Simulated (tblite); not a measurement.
C7H10OSSi: geometry relaxation (part 1 of 2)

The run: geometry relaxation of C7H10OSSi. Method and program: GFN2-xTB geometry optimisation, gas phase (tblite 0.8.0).

It belongs to a series of runs on one base structure; here: constitutional isomer.

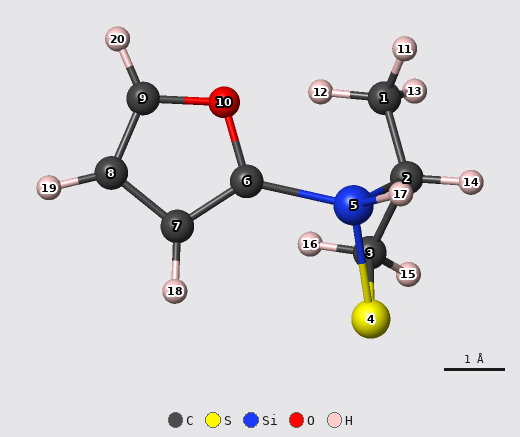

The structure as given in the input (ball-and-stick view, seen at a tilt; atoms are numbered from 1 in the order of the input). Bond lengths as drawn: C–C 1.36 to 1.58 Å, C–H 1.08 to 1.11 Å, C–O 1.36 to 1.38 Å, C–S 1.85 Å, C–Si 1.84 to 1.89 Å, H–Si 1.49 Å and S–Si 2.11 Å.

### The input
```
{"job": {"kind": "relax", "xc": "GFN2-xTB", "basis": "xTB"}, "charge": 0, "multiplicity": 1}
C     -1.674800     1.642100     0.288400
C     -1.900600     0.396700    -0.549500
C     -2.092900    -0.929000     0.285900
S     -1.491300    -2.076300    -1.040800
Si    -0.370500    -0.326700    -1.400900
C      1.188500    -0.345300    -0.430600
C      2.032000    -1.347100     0.042500
C      3.096700    -0.725100     0.753600
C      2.860000     0.615800     0.675000
O      1.717600     0.863200    -0.023500
H     -1.408200     2.493700    -0.344400
H     -0.910700     1.512200     1.052800
H     -2.614100     1.915500     0.820000
H     -2.698400     0.561100    -1.269200
H     -3.152200    -1.096700     0.558000
H     -1.524500    -0.992200     1.226300
H     -0.243200    -0.021400    -2.853500
H      1.883300    -2.418600    -0.101500
H      3.920900    -1.204600     1.254500
H      3.377300     1.493400     1.053800
```

The first line tells a small driver script what to run in tblite; the rest is the geometry in Å.

Launch command:
```bash
OMP_NUM_THREADS=1 python <driver script> task.json out
```

### Output
```
step      E/eV     max force
  0    -791.96958    2.272
  1    -792.15236    0.875
  2    -792.20868    0.649
  3    -792.24698    0.511
  4    -792.26640    0.340
  5    -792.27464    0.201
  6    -792.27988    0.184
  7    -792.28404    0.195
  8    -792.28809    0.168
  9    -792.29152    0.189
 10    -792.29466    0.190
 11    -792.29775    0.173
 12    -792.30099    0.206
 13    -792.30477    0.190
 14    -792.30900    0.199
 15    -792.31293    0.163
 16    -792.31583    0.123
 17    -792.31789    0.109
 18    -792.31977    0.125
 19    -792.32149    0.109
 20    -792.32306    0.099
 21    -792.32472    0.124
 22    -792.32675    0.166
 23    -792.32932    0.173
 24    -792.33221    0.139
 25    -792.33456    0.091
 26    -792.33601    0.093
 27    -792.33716    0.112
 28    -792.33828    0.088
 29    -792.33930    0.093
 30    -792.34023    0.068
 31    -792.34103    0.074
 32    -792.34175    0.077
 33    -792.34251    0.063
 34    -792.34342    0.076
 35    -792.34458    0.080
 36    -792.34611    0.101
 37    -792.34808    0.121
 38    -792.35043    0.113
 39    -792.35286    0.110
 40    -792.35514    0.103
 41    -792.35717    0.127
 42    -792.35915    0.110
 43    -792.36119    0.092
 44    -792.36382    0.104
 45    -792.36541    0.116
 46    -792.36735    0.094
 47    -792.36866    0.072
 48    -792.36974    0.084
 49    -792.37059    0.088
 50    -792.37146    0.103
 51    -792.37263    0.089
 52    -792.37433    0.081
 53    -792.37586    0.076
 54    -792.37719    0.060
 55    -792.37805    0.066
 56    -792.37887    0.074
 57    -792.37987    0.076
 58    -792.38090    0.074
 59    -792.38157    0.117
 60    -792.38258    0.078
 61    -792.38372    0.071
 62    -792.38527    0.076
 63    -792.38719    0.095
 64    -792.38904    0.091
 65    -792.39028    0.084
 66    -792.39163    0.067
 67    -792.39254    0.063
 68    -792.39350    0.061
 69    -792.39413    0.071
 70    -792.39451    0.086
 71    -792.39521    0.052
 72    -792.39585    0.044
 73    -792.39684    0.068
 74    -792.39775    0.066
 75    -792.39855    0.085
 76    -792.39925    0.062
 77    -792.39994    0.060
 78    -792.40048    0.074
 79    -792.40108    0.069
 80    -792.40167    0.048
 81    -792.40219    0.046
 82    -792.40263    0.045
 83    -792.40306    0.048
 84    -792.40353    0.060
 85    -792.40401    0.054
 86    -792.40452    0.044
 87    -792.40498    0.058
 88    -792.40552    0.042
 89    -792.40601    0.037
 90    -792.40628    0.039
 91    -792.40666    0.040
 92    -792.40704    0.044
 93    -792.40732    0.034
 94    -792.40750    0.030
 95    -792.40766    0.030
 96    -792.40784    0.028
 97    -792.40799    0.027
 98    -792.40812    0.024
 99    -792.40822    0.025
100    -792.40832    0.025
101    -792.40844    0.023
102    -792.40854    0.025
103    -792.40865    0.022
104    -792.40878    0.021
105    -792.40892    0.024
106    -792.40907    0.027
107    -792.40925    0.031
108    -792.40948    0.034
109    -792.40978    0.039
110    -792.41012    0.042
111    -792.41038    0.036
112    -792.41053    0.035
113    -792.41068    0.030
114    -792.41085    0.028
115    -792.41111    0.041
116    -792.41132    0.047
117    -792.41158    0.038
118    -792.41181    0.031
119    -792.41205    0.030
120    -792.41229    0.034
121    -792.41255    0.042
122    -792.41285    0.043
123    -792.41315    0.055
124    -792.41358    0.058
125    -792.41430    0.062
126    -792.41501    0.065
127    -792.41593    0.090
128    -792.41678    0.069
129    -792.41456    0.289
130    -792.41801    0.047
131    -792.41850    0.041
132    -792.41938    0.080
133    -792.41969    0.036
134    -792.41992    0.039
135    -792.42048    0.051
136    -792.42081    0.038
137    -792.42112    0.032
138    -792.42144    0.036
139    -792.42174    0.040
140    -792.42206    0.047
141    -792.42258    0.068
142    -792.42259    0.164
143    -792.42415    0.100
144    -792.42523    0.076
145    -792.42598    0.156
146    -792.42711    0.066
147    -792.42771    0.047
148    -792.42751    0.201
149    -792.42902    0.042
150    -792.42959    0.039
151    -792.43075    0.114
152    -792.43156    0.030
153    -792.43187    0.028
154    -792.43215    0.033
155    -792.43225    0.020
156    -792.43230    0.018
157    -792.43236    0.016
158    -792.43242    0.016
159    -792.43247    0.018
160    -792.43251    0.016
161    -792.43255    0.014
162    -792.43257    0.015
163    -792.43260    0.012
164    -792.43261    0.011
165    -792.43263    0.009
```

### Trajectory as extended XYZ (Å, eV, eV/Å), 11 of the 166 frames kept, from step=0 to step=165
```
20
Properties=species:S:1:pos:R:3:forces:R:3 step=0 energy=-791.96958
C    -1.6748    1.6421    0.2884   -1.0350   0.5010   0.4210
C    -1.9006    0.3967   -0.5495    1.0350  -0.1340   1.3650
C    -2.0929   -0.9290    0.2859   -1.2000   0.8140  -0.6710
S    -1.4913   -2.0763   -1.0408   -0.3640  -1.0220   0.8360
Si   -0.3705   -0.3267   -1.4009   -0.0550   0.5030  -1.6980
C     1.1885   -0.3453   -0.4306    1.9000   0.1110   1.2410
C     2.0320   -1.3471    0.0425   -0.3590   0.0390  -0.1700
C     3.0967   -0.7251    0.7536   -0.3840   0.0280  -0.2690
C     2.8600    0.6158    0.6750   -0.7260   0.3190  -0.3800
O     1.7176    0.8632   -0.0235    0.4620  -0.5990   0.1340
H    -1.4082    2.4937   -0.3444    0.0340  -0.2060   0.1030
H    -0.9107    1.5122    1.0528    0.0520  -0.0990  -0.1940
H    -2.6141    1.9155    0.8200    0.4940  -0.1080  -0.2460
H    -2.6984    0.5611   -1.2692   -0.1860  -0.2100   0.2070
H    -3.1522   -1.0967    0.5580    0.4290  -0.1790  -0.3110
H    -1.5245   -0.9922    1.2263    0.1350   0.0830  -0.6650
H    -0.2432   -0.0214   -2.8535    0.0740  -0.0920   0.5010
H     1.8833   -2.4186   -0.1015    0.0800   0.6470   0.0700
H     3.9209   -1.2046    1.2545   -0.2010   0.0620  -0.1420
H     3.3773    1.4934    1.0538   -0.1840  -0.4590  -0.1330
20
Properties=species:S:1:pos:R:3:forces:R:3 step=16 energy=-792.31583
C    -1.6772    1.6456    0.3483    0.0250   0.0030   0.0200
C    -1.8273    0.4014   -0.5112   -0.0690  -0.0060   0.0480
C    -2.1443   -0.8930    0.2483   -0.0820   0.0350   0.0690
S    -1.4043   -2.1569   -0.8640   -0.0090  -0.0460  -0.0320
Si   -0.3491   -0.3642   -1.4503   -0.0220   0.0540  -0.0560
C     1.2318   -0.3175   -0.4681    0.0310  -0.0110  -0.0040
C     2.0186   -1.3293    0.0172    0.0580  -0.0050   0.0370
C     3.0649   -0.7139    0.7351    0.0240   0.0240   0.0310
C     2.8379    0.6267    0.6399    0.0630   0.0010   0.0260
O     1.7428    0.8777   -0.0857    0.0610  -0.0160   0.0450
H    -1.4173    2.4930   -0.2834   -0.0280   0.0180   0.0440
H    -0.8959    1.5309    1.0963    0.0260  -0.0690  -0.0170
H    -2.6124    1.8668    0.8644    0.0460   0.0060  -0.0190
H    -2.6419    0.5847   -1.2181   -0.0020  -0.0340  -0.0440
H    -3.1984   -1.0938    0.4131   -0.1030  -0.0200  -0.0640
H    -1.6284   -0.9495    1.2056    0.0330   0.0400   0.0050
H    -0.1862   -0.0922   -2.8696   -0.0560  -0.0340  -0.0560
H     1.8484   -2.3778   -0.1216    0.0120   0.0210  -0.0050
H     3.8710   -1.1957    1.2512   -0.0310   0.0150  -0.0060
H     3.3622    1.4676    1.0495    0.0250   0.0230  -0.0240
20
Properties=species:S:1:pos:R:3:forces:R:3 step=33 energy=-792.34251
C    -1.6501    1.6036    0.3873    0.0160   0.0070   0.0220
C    -1.8422    0.4051   -0.5268   -0.0030   0.0260   0.0050
C    -2.2349   -0.8815    0.2106   -0.0150   0.0410   0.0030
S    -1.3634   -2.1670   -0.7720    0.0080  -0.0240  -0.0580
Si   -0.3420   -0.3732   -1.4270   -0.0160  -0.0550  -0.0170
C     1.2764   -0.2794   -0.4970   -0.0040  -0.0270   0.0020
C     2.0429   -1.2953    0.0170    0.0170   0.0020   0.0250
C     3.0877   -0.6866    0.7418    0.0040   0.0060   0.0090
C     2.8901    0.6560    0.6156    0.0210  -0.0130   0.0140
O     1.8085    0.9137   -0.1299    0.0080  -0.0330   0.0310
H    -1.4049    2.4898   -0.1949    0.0080  -0.0160   0.0120
H    -0.8435    1.4245    1.0947    0.0090   0.0120   0.0200
H    -2.5624    1.8013    0.9498    0.0110   0.0150   0.0030
H    -2.6226    0.6478   -1.2541    0.0000  -0.0320  -0.0050
H    -3.3018   -1.0894    0.2417   -0.0070  -0.0070   0.0040
H    -1.8277   -0.9057    1.2205   -0.0620  -0.0120   0.0060
H    -0.2756   -0.2230   -2.8743    0.0290   0.0270  -0.0130
H     1.8650   -2.3434   -0.1163   -0.0150   0.0250   0.0260
H     3.8628   -1.1775    1.2954    0.0070   0.0290  -0.0460
H     3.4326    1.4910    1.0149   -0.0170   0.0260  -0.0420
20
Properties=species:S:1:pos:R:3:forces:R:3 step=50 energy=-792.37146
C    -1.5737    1.5285    0.4789   -0.0220  -0.0290  -0.0380
C    -1.8481    0.4045   -0.5116   -0.0130  -0.0120  -0.0070
C    -2.4219   -0.8816    0.1047   -0.0180   0.0300   0.0200
S    -1.4402   -2.1966   -0.7305    0.0140   0.0260  -0.0300
Si   -0.3489   -0.4370   -1.3497    0.0040  -0.0400  -0.0110
C     1.2655   -0.3073   -0.4205    0.0010  -0.0320   0.0040
C     2.0764   -1.2759    0.1132    0.0290   0.0010   0.0140
C     3.1642   -0.6071    0.7115    0.0170   0.0090   0.0060
C     2.9425    0.7208    0.5010    0.0030  -0.0030   0.0310
O     1.8065    0.9135   -0.1796    0.0160  -0.0350  -0.0120
H    -1.2912    2.4287   -0.0646    0.0360  -0.0180   0.0480
H    -0.7578    1.2646    1.1518   -0.1020   0.0160   0.0000
H    -2.4604    1.7536    1.0718    0.0240  -0.0320  -0.0050
H    -2.5517    0.7614   -1.2698    0.0140   0.0520   0.0480
H    -3.4802   -1.0334   -0.0973    0.0030  -0.0290   0.0170
H    -2.2486   -0.9637    1.1766    0.0180   0.0580  -0.0310
H    -0.2284   -0.2696   -2.7943    0.0000  -0.0090  -0.0100
H     1.9028   -2.3323    0.0813   -0.0190   0.0180  -0.0090
H     3.9926   -1.0507    1.2253   -0.0050   0.0180   0.0010
H     3.4956    1.5903    0.7988    0.0010   0.0100  -0.0370
20
Properties=species:S:1:pos:R:3:forces:R:3 step=66 energy=-792.39163
C    -1.5449    1.4175    0.5982    0.0070   0.0160   0.0040
C    -1.8348    0.4255   -0.5214   -0.0320   0.0070   0.0510
C    -2.5625   -0.8321   -0.0203   -0.0090   0.0070   0.0570
S    -1.5087   -2.2012   -0.6544   -0.0070  -0.0100  -0.0180
Si   -0.3456   -0.5002   -1.2862   -0.0110  -0.0180  -0.0260
C     1.2732   -0.3447   -0.3743    0.0260   0.0320  -0.0380
C     2.1134   -1.2537    0.2136    0.0270   0.0190  -0.0080
C     3.2246   -0.5239    0.6851    0.0350   0.0130   0.0250
C     2.9885    0.7757    0.3522    0.0150  -0.0150  -0.0110
O     1.8214    0.8935   -0.2906    0.0090   0.0380   0.0080
H    -1.1053    2.3296    0.1984    0.0090  -0.0380  -0.0100
H    -0.8487    0.9945    1.3222   -0.0490   0.0050  -0.0180
H    -2.4650    1.6793    1.1207    0.0130   0.0210  -0.0120
H    -2.4403    0.9200   -1.2847   -0.0140   0.0180   0.0240
H    -3.5763   -0.9503   -0.3990    0.0430   0.0030  -0.0230
H    -2.5830   -0.8918    1.0672   -0.0060  -0.0320  -0.0320
H    -0.2040   -0.3828   -2.7364   -0.0080  -0.0080   0.0020
H     1.9487   -2.3091    0.2891   -0.0230   0.0160   0.0160
H     4.0825   -0.9034    1.1984    0.0300  -0.0450   0.0350
H     3.5617    1.6685    0.5192   -0.0540  -0.0300  -0.0260
```

Timing: the GFN2-xTB geometry optimisation behind this (20 atoms in its input) took 1.8 s on one thread of Arm Neoverse V1, with a peak memory of 0.18 GiB. The host was shared with other jobs, which can slow a run.
